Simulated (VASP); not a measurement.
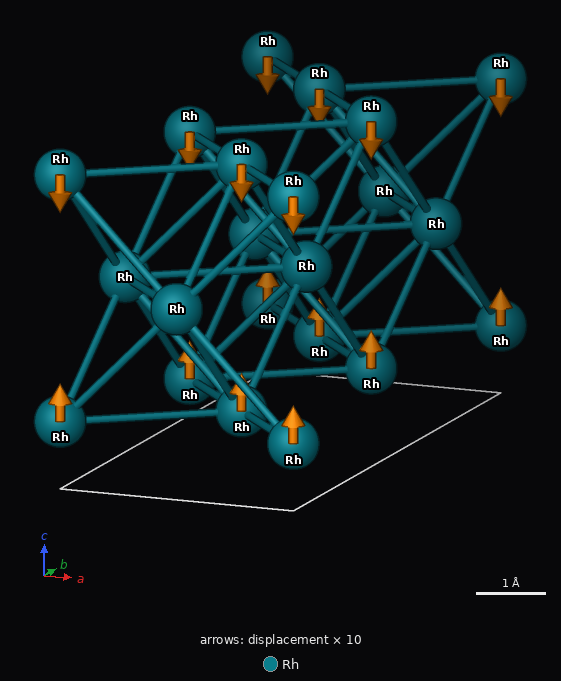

A relaxation of a slab of composition Rh. The starting structure is drawn; orange arrows show the displacements, 10 times their true length.

Style: ball-and-stick. Shown: the cell of the calculation, outlined in the plane, without the vacuum, slightly off an axis.

The run lets the atoms move in a fixed cell.

These are results of Kohn-Sham DFT of a periodic cell, PBE, VASP PAW PBE potentials, recommended in VASP 6.6.1, not measurements.

Input
```
  ALGO = Normal
  DIPOL = 0.5 0.5 0.500
  EDIFF = 1E-6
  EDIFFG = -0.02
  ENCUT = 240
  GGA = PE
  IBRION = 2
  IDIPOL = 3
  ISIF = 2
  ISMEAR = 1
  KPAR = 4
  LASPH = T
  LCHARG = F
  LDIPOL = T
  LREAL = F
  LWAVE = F
  NELM = 120
  NSW = 90
  PREC = Accurate
  SIGMA = 0.1
```

Run as
```bash
cat potpaw_PBE.64/Rh_pv/POTCAR > POTCAR
mpirun -np 4 vasp_std > vasp.out
```

Q: What did the optimiser do to the structure, and how much energy did it gain?

A: Over 2 geometry steps the energy falls by 0.150 eV per cell of the calculation. Largest force component: 0.5 eV/Å at the start, 0.0064 eV/Å at the end. The largest moves, 0.057 Å, are those of Rh atoms. The lattice vectors keep their values. Near-neighbour distances that change, for instance: Rh–Rh 2.664 → 2.624 Å, Rh–Rh 2.719 → 2.681 Å.

The PBE relaxation behind this (15 atoms in its input) took 12 min (wall time) on 4 MPI ranks of Intel Xeon Platinum 8488C (Sapphire Rapids). The host was shared, so the time is rough.
